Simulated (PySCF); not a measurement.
## Geometry relaxation, with input and output: C$_{5}$H$_{9}$FO$_{3}$

The run: geometry relaxation of C$_{5}$H$_{9}$FO$_{3}$. Method and program: PBE/def2-SV(P) geometry optimisation, gas phase (PySCF 2.14.0).

It belongs to a series of runs on one base structure; here: CH2 inserted into a C-O bond.

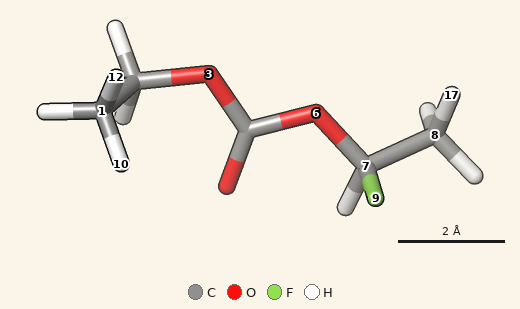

The starting structure (stick view, seen at a tilt; atoms are numbered from 1 in the order of the input).

Input file
```
{"job": {"xc": "PBE", "basis": "def2-SV(P)", "grid": 1, "kind": "geom"}, "charge": 0, "multiplicity": 1}
C      3.069861    -1.083308    -0.336869
C      2.218230    -0.952855     0.916689
O      1.127400    -0.044397     0.716415
C      0.029823    -0.548757     0.181377
O     -0.164994    -1.689672    -0.116495
O     -0.874265     0.449038     0.068098
C     -2.095208     0.143422    -0.544958
C     -3.179338     1.046564     0.004923
F     -1.954763     0.362724    -1.894559
H      2.488747    -1.533480    -1.137739
H      3.928237    -1.714816    -0.126581
H      3.417800    -0.104968    -0.658505
H      1.817738    -1.928582     1.209143
H      2.789881    -0.520369     1.739829
H     -2.322043    -0.928230    -0.435627
H     -4.108636     0.856619    -0.523725
H     -2.886111     2.083214    -0.136883
H     -3.311117     0.849408     1.063809
```

The first line tells a small driver script what to run in PySCF; the rest is the geometry in Å.

Hardware: 1 CPU thread, shared host.

Launched with:
```bash
OMP_NUM_THREADS=1 python <driver script> task.json out
```

Output
```
step   0  E = -520.49316885  max force = 0.033734
step   1  E = -520.49762656  max force = 0.002863
step   2  E = -520.49764537  max force = 0.002003
step   3  E = -520.49764256  max force = 0.001332
step   4  E = -520.49766270  max force = 0.001044
step   5  E = -520.49765671  max force = 0.001637
step   6  E = -520.49766835  max force = 0.000556
step   7  E = -520.49766363  max force = 0.000390
step   8  E = -520.49765747  max force = 0.000706
step   9  E = -520.49765826  max force = 0.000573
step  10  E = -520.49765882  max force = 0.000539
step  11  E = -520.49765951  max force = 0.000445
step  12  E = -520.49766029  max force = 0.000289
optimisation converged
```

Trajectory as extended XYZ (Å, eV, eV/Å), 12 of the 13 frames kept, from step=0 to step=12
```
18
Properties=species:S:1:pos:R:3:forces:R:3 step=0 energy=-14163.34054
C     3.0699   -1.0833   -0.3369   -0.5571   0.1611   0.6558
C     2.2182   -0.9529    0.9167    0.0918  -0.0041  -0.5680
O     1.1274   -0.0444    0.7164    0.4569   0.7284   0.3095
C     0.0298   -0.5488    0.1814   -0.2501   0.6177   0.1693
O    -0.1650   -1.6897   -0.1165   -0.1904  -1.7347  -0.4889
O    -0.8743    0.4490    0.0681   -0.0049   0.7314   0.3615
C    -2.0952    0.1434   -0.5450   -0.4217   0.0695  -0.2697
C    -3.1793    1.0466    0.0049    0.7925  -0.5010  -0.2601
F    -1.9548    0.3627   -1.8946    0.0422   0.1062  -0.4275
H     2.4888   -1.5335   -1.1377   -0.3784  -0.3631  -0.6230
H     3.9282   -1.7148   -0.1266    0.7084  -0.5012   0.1064
H     3.4178   -0.1050   -0.6585    0.3241   0.7185  -0.2760
H     1.8177   -1.9286    1.2091   -0.1969  -0.4677   0.2265
H     2.7899   -0.5204    1.7398    0.2896   0.2230   0.4857
H    -2.3220   -0.9282   -0.4356    0.0033  -0.3543   0.2021
H    -4.1086    0.8566   -0.5237   -0.7021  -0.1360  -0.3696
H    -2.8861    2.0832   -0.1369    0.1781   0.8014  -0.0858
H    -3.3111    0.8494    1.0638   -0.1852  -0.0950   0.8517
18
Properties=species:S:1:pos:R:3:forces:R:3 step=1 energy=-14163.46184
C     3.4214   -0.6409    0.1060    0.0675  -0.0100  -0.0964
C     2.5841   -0.5229    1.3663   -0.0030  -0.0675   0.1472
O     1.4739    0.3813    1.1879   -0.0701   0.0929  -0.0122
C     0.3599   -0.1497    0.6635    0.0453  -0.0384   0.0046
O     0.1816   -1.3089    0.3533   -0.0012  -0.0246  -0.0161
O    -0.5533    0.8555    0.5670    0.0200   0.0585   0.0154
C    -1.7713    0.5425   -0.0874    0.0318  -0.0845  -0.0133
C    -2.8394    1.4656    0.4456   -0.1000   0.0547   0.0262
F    -1.5989    0.7447   -1.4425   -0.0066  -0.0036   0.0401
H     2.8350   -1.1036   -0.7171    0.0028   0.0001   0.0088
H     4.3085   -1.2847    0.3002   -0.0185   0.0148  -0.0067
H     3.7826    0.3559   -0.2295   -0.0040  -0.0052   0.0054
H     2.1896   -1.5135    1.6820    0.0250   0.0177  -0.0127
H     3.1654   -0.0798    2.2034   -0.0149  -0.0117  -0.0400
H    -1.9918   -0.5374    0.0592   -0.0085   0.0113  -0.0186
H    -3.7949    1.2833   -0.0908    0.0230   0.0074   0.0063
H    -2.5367    2.5241    0.2950    0.0092  -0.0160  -0.0121
H    -2.9971    1.2890    1.5313    0.0022   0.0041  -0.0261
18
Properties=species:S:1:pos:R:3:forces:R:3 step=2 energy=-14163.46235
C     3.4150   -0.6182    0.0926    0.0104   0.0046  -0.0252
C     2.5899   -0.5323    1.3675    0.0177  -0.0297   0.0309
O     1.4685    0.3662    1.2147   -0.0122  -0.0033   0.0227
C     0.3564   -0.1679    0.6895    0.0259   0.0063  -0.1030
O     0.1820   -1.3240    0.3653    0.0072   0.0045   0.0361
O    -0.5565    0.8387    0.5926   -0.0530   0.0213   0.0585
C    -1.7725    0.5278   -0.0688    0.0267  -0.0173  -0.0196
C    -2.8385    1.4750    0.4322   -0.0086   0.0075   0.0194
F    -1.5814    0.7089   -1.4236   -0.0156   0.0003  -0.0124
H     2.8236   -1.0724   -0.7312   -0.0023  -0.0010   0.0042
H     4.3109   -1.2550    0.2640   -0.0021   0.0011   0.0015
H     3.7609    0.3886   -0.2280   -0.0039   0.0000   0.0033
H     2.2111   -1.5326    1.6687   -0.0006   0.0080  -0.0060
H     3.1763   -0.0981    2.2040   -0.0006   0.0045  -0.0107
H    -2.0077   -0.5473    0.0875   -0.0049   0.0019   0.0112
H    -3.7868    1.2971   -0.1169    0.0096  -0.0045  -0.0043
H    -2.5166    2.5251    0.2659    0.0069  -0.0067  -0.0063
H    -3.0162    1.3208    1.5174   -0.0006   0.0025  -0.0006
18
Properties=species:S:1:pos:R:3:forces:R:3 step=3 energy=-14163.46227
C     3.4178   -0.6036    0.0854   -0.0260   0.0052   0.0330
C     2.5930   -0.5377    1.3643    0.0179   0.0157  -0.0685
O     1.4686    0.3619    1.2215    0.0212   0.0140  -0.0018
C     0.3608   -0.1685    0.6836    0.0059  -0.0496   0.0581
O     0.1941   -1.3251    0.3569   -0.0382   0.0279  -0.0415
O    -0.5611    0.8328    0.6022   -0.0143  -0.0251   0.0226
C    -1.7795    0.5155   -0.0527    0.0115   0.0342  -0.0252
C    -2.8413    1.4771    0.4334    0.0434  -0.0219   0.0090
F    -1.5919    0.6782   -1.4101   -0.0049  -0.0033  -0.0282
H     2.8263   -1.0490   -0.7429   -0.0038  -0.0016  -0.0009
H     4.3157   -1.2394    0.2471    0.0098  -0.0068   0.0024
H     3.7590    0.4089   -0.2211   -0.0021   0.0036  -0.0007
H     2.2179   -1.5428    1.6514   -0.0183  -0.0007   0.0016
H     3.1789   -0.1124    2.2045    0.0061   0.0179   0.0115
H    -2.0196   -0.5561    0.1178    0.0018  -0.0063   0.0208
H    -3.7884    1.2960   -0.1157   -0.0069  -0.0074  -0.0068
H    -2.5099    2.5207    0.2473   -0.0011   0.0035   0.0008
H    -3.0218    1.3437    1.5204   -0.0022   0.0006   0.0138
18
Properties=species:S:1:pos:R:3:forces:R:3 step=4 energy=-14163.46282
C     3.4146   -0.6002    0.0796   -0.0179  -0.0013   0.0261
C     2.5955   -0.5340    1.3615    0.0076   0.0171  -0.0537
O     1.4677    0.3615    1.2224    0.0168  -0.0431  -0.0059
C     0.3610   -0.1714    0.6843   -0.0329   0.0128   0.0188
O     0.1914   -1.3236    0.3445    0.0430   0.0108   0.0021
O    -0.5630    0.8285    0.6126   -0.0267  -0.0101  -0.0033
C    -1.7783    0.5127   -0.0480   -0.0038   0.0298   0.0016
C    -2.8399    1.4732    0.4389    0.0204  -0.0124  -0.0055
F    -1.5894    0.6783   -1.4052    0.0060  -0.0067  -0.0031
H     2.8203   -1.0498   -0.7445   -0.0004   0.0002  -0.0029
H     4.3153   -1.2330    0.2392    0.0067  -0.0021  -0.0009
H     3.7509    0.4128   -0.2305    0.0002   0.0031  -0.0031
H     2.2234   -1.5392    1.6520   -0.0086  -0.0072   0.0055
H     3.1833   -0.1043    2.1983    0.0048   0.0068   0.0090
H    -2.0189   -0.5591    0.1214    0.0007  -0.0019   0.0047
H    -3.7855    1.2925   -0.1130   -0.0107   0.0002  -0.0001
H    -2.5074    2.5167    0.2543   -0.0058   0.0055   0.0035
H    -3.0226    1.3385    1.5255    0.0006  -0.0014   0.0069
18
Properties=species:S:1:pos:R:3:forces:R:3 step=5 energy=-14163.46266
C     3.4070   -0.5971    0.0668   -0.0008  -0.0064  -0.0033
C     2.6018   -0.5289    1.3557   -0.0121   0.0068   0.0042
O     1.4706    0.3635    1.2290   -0.0289   0.0160   0.0265
C     0.3622   -0.1699    0.6951    0.0581   0.0293  -0.0842
O     0.2059   -1.3184    0.3374   -0.0293  -0.0193   0.0230
O    -0.5686    0.8246    0.6331    0.0222  -0.0219   0.0158
C    -1.7768    0.5106   -0.0401   -0.0087  -0.0051   0.0160
C    -2.8428    1.4657    0.4453   -0.0124   0.0031  -0.0149
F    -1.5786    0.6825   -1.3956    0.0068  -0.0057   0.0249
H     2.8047   -1.0503   -0.7496    0.0044   0.0028  -0.0020
H     4.3107   -1.2279    0.2192   -0.0016   0.0060  -0.0030
H     3.7378    0.4158   -0.2495    0.0027   0.0014  -0.0043
H     2.2325   -1.5338    1.6525    0.0110  -0.0038   0.0050
H     3.1970   -0.0955    2.1860    0.0010  -0.0068  -0.0022
H    -2.0163   -0.5625    0.1239   -0.0044  -0.0008  -0.0112
H    -3.7846    1.2853   -0.1139   -0.0051   0.0052   0.0084
H    -2.5121    2.5112    0.2677   -0.0062   0.0020   0.0044
H    -3.0320    1.3255    1.5303    0.0032  -0.0029  -0.0033
18
Properties=species:S:1:pos:R:3:forces:R:3 step=7 energy=-14163.46285
C     3.4093   -0.5778    0.0446    0.0009  -0.0001  -0.0027
C     2.6117   -0.5184    1.3386   -0.0095   0.0088  -0.0006
O     1.4716    0.3647    1.2232    0.0127  -0.0095  -0.0009
C     0.3692   -0.1727    0.6818   -0.0200   0.0057   0.0173
O     0.2207   -1.3174    0.3090    0.0084  -0.0025  -0.0045
O    -0.5751    0.8104    0.6498    0.0076   0.0022  -0.0133
C    -1.7865    0.4953   -0.0170   -0.0023  -0.0018   0.0004
C    -2.8506    1.4520    0.4710   -0.0020   0.0000  -0.0021
F    -1.5938    0.6648   -1.3732    0.0003   0.0015   0.0014
H     2.8073   -1.0366   -0.7686    0.0000   0.0018  -0.0020
H     4.3204   -1.1992    0.1912    0.0001   0.0027  -0.0016
H     3.7286    0.4385   -0.2732   -0.0001   0.0016  -0.0012
H     2.2546   -1.5274    1.6371    0.0032   0.0010  -0.0002
H     3.2088   -0.0815    2.1657    0.0012  -0.0035  -0.0011
H    -2.0266   -0.5775    0.1480    0.0000   0.0002   0.0000
H    -3.7960    1.2716   -0.0820    0.0002  -0.0039   0.0049
H    -2.5213    2.4974    0.2901   -0.0005  -0.0025   0.0032
H    -3.0337    1.3140    1.5573   -0.0003  -0.0016   0.0029
18
Properties=species:S:1:pos:R:3:forces:R:3 step=8 energy=-14163.46268
C     3.4094   -0.5639    0.0279    0.0040   0.0043  -0.0051
C     2.6184   -0.5102    1.3263   -0.0014   0.0009   0.0035
O     1.4739    0.3676    1.2197    0.0164  -0.0054  -0.0066
C     0.3728   -0.1722    0.6779   -0.0283  -0.0118   0.0363
O     0.2293   -1.3157    0.2996    0.0104   0.0034  -0.0110
O    -0.5772    0.8052    0.6566    0.0044   0.0112  -0.0165
C    -1.7907    0.4864   -0.0045   -0.0051  -0.0050  -0.0033
C    -2.8560    1.4387    0.4898   -0.0002   0.0007   0.0065
F    -1.6049    0.6569   -1.3614   -0.0017   0.0049  -0.0037
H     2.8059   -1.0247   -0.7830   -0.0022   0.0007  -0.0008
H     4.3244   -1.1805    0.1692    0.0007   0.0004  -0.0013
H     3.7221    0.4543   -0.2905   -0.0021   0.0014   0.0008
H     2.2687   -1.5216    1.6256   -0.0012   0.0030  -0.0041
H     3.2185   -0.0726    2.1508    0.0008   0.0012  -0.0013
H    -2.0271   -0.5873    0.1608    0.0033   0.0004   0.0022
H    -3.8045    1.2548   -0.0567    0.0016  -0.0060   0.0008
H    -2.5327    2.4858    0.3081    0.0015  -0.0032   0.0007
H    -3.0317    1.2992    1.5771   -0.0008  -0.0011   0.0030
18
Properties=species:S:1:pos:R:3:forces:R:3 step=9 energy=-14163.46270
C     3.4088   -0.5553    0.0180    0.0037   0.0055  -0.0036
C     2.6224   -0.5055    1.3194    0.0052  -0.0039   0.0021
O     1.4757    0.3698    1.2182    0.0082   0.0003  -0.0054
C     0.3743   -0.1717    0.6786   -0.0168  -0.0175   0.0295
O     0.2328   -1.3153    0.2996    0.0057   0.0053  -0.0091
O    -0.5775    0.8038    0.6589    0.0033   0.0103  -0.0121
C    -1.7922    0.4817    0.0014   -0.0073  -0.0041  -0.0018
C    -2.8590    1.4300    0.5000    0.0009  -0.0001   0.0095
F    -1.6109    0.6537   -1.3557   -0.0017   0.0045  -0.0047
H     2.8035   -1.0162   -0.7915   -0.0025   0.0004  -0.0003
H     4.3258   -1.1698    0.1551    0.0011  -0.0006  -0.0014
H     3.7179    0.4641   -0.2999   -0.0026   0.0014   0.0011
H     2.2763   -1.5182    1.6185   -0.0031   0.0025  -0.0049
H     3.2246   -0.0682    2.1425    0.0005   0.0040  -0.0009
H    -2.0248   -0.5928    0.1669    0.0044  -0.0001   0.0015
H    -3.8089    1.2427   -0.0428    0.0005  -0.0048  -0.0012
H    -2.5402    2.4784    0.3181    0.0011  -0.0022  -0.0006
H    -3.0301    1.2890    1.5879   -0.0007  -0.0009   0.0022
18
Properties=species:S:1:pos:R:3:forces:R:3 step=10 energy=-14163.46272
C     3.4084   -0.5552    0.0178    0.0040   0.0048  -0.0034
C     2.6224   -0.5056    1.3195    0.0057  -0.0030   0.0013
O     1.4759    0.3698    1.2187    0.0048   0.0010  -0.0045
C     0.3743   -0.1715    0.6793   -0.0126  -0.0147   0.0277
O     0.2327   -1.3151    0.3003    0.0043   0.0034  -0.0086
O    -0.5774    0.8042    0.6593    0.0046   0.0081  -0.0118
C    -1.7918    0.4818    0.0015   -0.0070  -0.0037  -0.0022
C    -2.8590    1.4299    0.4998    0.0002  -0.0007   0.0091
F    -1.6102    0.6537   -1.3557   -0.0020   0.0043  -0.0021
H     2.8027   -1.0159   -0.7915   -0.0020   0.0007  -0.0001
H     4.3255   -1.1698    0.1543    0.0008  -0.0004  -0.0014
H     3.7174    0.4643   -0.2999   -0.0025   0.0012   0.0008
H     2.2764   -1.5183    1.6185   -0.0031   0.0017  -0.0046
H     3.2250   -0.0685    2.1425    0.0002   0.0038  -0.0011
H    -2.0242   -0.5928    0.1670    0.0041  -0.0002   0.0010
H    -3.8086    1.2423   -0.0433    0.0004  -0.0041  -0.0008
H    -2.5403    2.4783    0.3178    0.0008  -0.0016  -0.0007
H    -3.0303    1.2890    1.5877   -0.0005  -0.0009   0.0014
18
Properties=species:S:1:pos:R:3:forces:R:3 step=11 energy=-14163.46273
C     3.4078   -0.5550    0.0175    0.0039   0.0041  -0.0031
C     2.6226   -0.5059    1.3197    0.0064  -0.0021   0.0003
O     1.4760    0.3696    1.2194    0.0015   0.0011  -0.0030
C     0.3741   -0.1716    0.6804   -0.0088  -0.0109   0.0229
O     0.2324   -1.3152    0.3014    0.0034   0.0023  -0.0067
O    -0.5773    0.8044    0.6598    0.0052   0.0054  -0.0114
C    -1.7914    0.4819    0.0015   -0.0061  -0.0032  -0.0020
C    -2.8588    1.4298    0.4994   -0.0006  -0.0016   0.0083
F    -1.6093    0.6538   -1.3557   -0.0023   0.0039   0.0011
H     2.8014   -1.0154   -0.7916   -0.0014   0.0010  -0.0001
H     4.3250   -1.1696    0.1530    0.0003   0.0000  -0.0012
H     3.7164    0.4647   -0.3000   -0.0022   0.0011   0.0003
H     2.2766   -1.5186    1.6185   -0.0029   0.0010  -0.0040
H     3.2256   -0.0689    2.1424   -0.0002   0.0033  -0.0012
H    -2.0236   -0.5927    0.1671    0.0035  -0.0004   0.0001
H    -3.8081    1.2418   -0.0441    0.0002  -0.0029  -0.0002
H    -2.5402    2.4782    0.3174    0.0003  -0.0010  -0.0007
H    -3.0305    1.2889    1.5873   -0.0004  -0.0009   0.0006
18
Properties=species:S:1:pos:R:3:forces:R:3 step=12 energy=-14163.46276
C     3.4069   -0.5546    0.0170    0.0031   0.0040  -0.0025
C     2.6228   -0.5062    1.3199    0.0064  -0.0012  -0.0011
O     1.4761    0.3692    1.2206   -0.0010   0.0007  -0.0008
C     0.3739   -0.1721    0.6823   -0.0045  -0.0056   0.0149
O     0.2318   -1.3158    0.3038    0.0022   0.0005  -0.0040
O    -0.5769    0.8045    0.6603    0.0046   0.0027  -0.0098
C    -1.7908    0.4820    0.0013   -0.0043  -0.0028  -0.0007
C    -2.8585    1.4298    0.4988   -0.0009  -0.0029   0.0071
F    -1.6081    0.6541   -1.3558   -0.0025   0.0034   0.0034
H     2.7998   -1.0146   -0.7917   -0.0008   0.0011  -0.0003
H     4.3244   -1.1691    0.1512    0.0001   0.0002  -0.0008
H     3.7149    0.4654   -0.3002   -0.0016   0.0008  -0.0002
H     2.2770   -1.5190    1.6185   -0.0023   0.0004  -0.0031
H     3.2264   -0.0693    2.1423   -0.0005   0.0024  -0.0009
H    -2.0229   -0.5926    0.1668    0.0026  -0.0008  -0.0010
H    -3.8075    1.2414   -0.0452   -0.0001  -0.0017   0.0003
H    -2.5400    2.4782    0.3169   -0.0002  -0.0005  -0.0006
H    -3.0308    1.2888    1.5866   -0.0002  -0.0007   0.0002
```

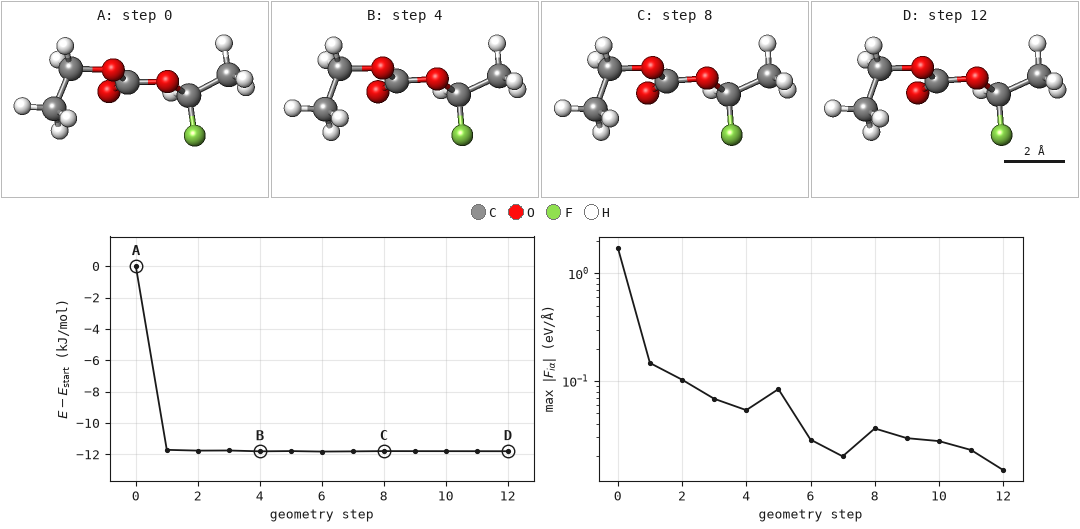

Frames of the relaxation (ball-and-stick view, seen at a tilt) above the curves, on which the letters mark them (steps are counted from 0).

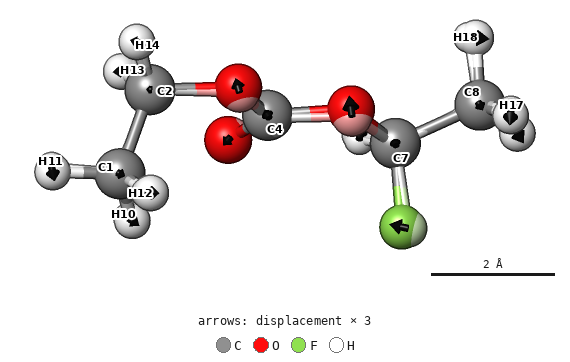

Start (faint) and end (solid) with the displacements as black arrows, magnified 3 times (ball-and-stick view, seen at a tilt). The two geometries are laid on each other by the best rigid fit. After 12 geometry steps the energy has fallen by 11.8 kJ/mol. Largest force component: 1.7 eV/Å at the start, 0.015 eV/Å at the end. The atom that moves furthest after the best rigid fit is O6 (0.13 Å). By element the largest moves are O 0.13 Å, H 0.12 Å, F 0.11 Å, C 0.06 Å. Distances before and after: C1–H10 1.087 → 1.111 Å, O3–C4 1.321 → 1.341 Å, O6–C7 1.400 → 1.418 Å, C4–O5 1.195 → 1.213 Å. (Atoms are counted from 1 in the order of the input.)

Summary

- outcome: converged
- total energy: −520.497660 hartree
- dipole moment: 1.52 D
- point group: C1
- wall time: 2.7 min
- peak memory: 0.59 GiB

Hardware: one thread of Arm Neoverse V1. The machine was shared with other jobs.
